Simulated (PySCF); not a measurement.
Cu(CO)(OH) (CHCuO2).

Method: CAM-B3LYP/def2-TZVP; geometry: GFN2-xTB; program: PySCF. This is a single-reference result, which may miss multireference character in this system. No frequency check shows the geometry to be a minimum. GFN2-xTB bond lengths at metals and heavier atoms can be off by up to 0.1 Å and shapes distorted, which carries into these values. Without diffuse functions Rydberg states are missing, so the states' numbers hold for this basis only.

Coordinates in Å:

```
Cu1     -0.3384    0.0116    0.0000
C2       1.3806   -0.0049    0.0000
O3       2.5197   -0.0240    0.0000
O4      -2.0011    0.0677    0.0000
H5      -2.6189   -0.6574    0.0000
```

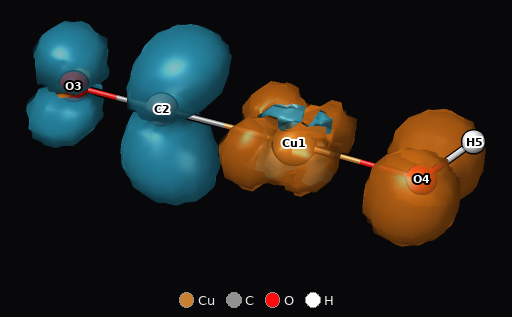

Unrelaxed difference density of S₁ less the ground state (TDA singlet states), ±0.06 e/Å³; light blue: gain, orange: loss.

How does the charge move on excitation?

Answer. 0.81 e is displaced in all, of which about 0.6 e passes between atoms: O4 (0.39 e) and Cu1 (0.17 e) lose electrons and C2 (0.40 e) and O3 (0.19 e) gain them. The state: 4.14 eV (299 nm), f = 0.000 (very weak), mixed metal–ligand; the leading pair carries 94 %; hole on Cu1 (46 %) and O4 (42 %), electron on C2 (45 %), Cu1 (29 %) and O3 (23 %); their centroids lie 2.0 Å apart.

The PySCF run behind this (5 atoms in its input) took 5.3 min of wall time on one thread of Arm Neoverse V1. The host was shared, so the time is rough.
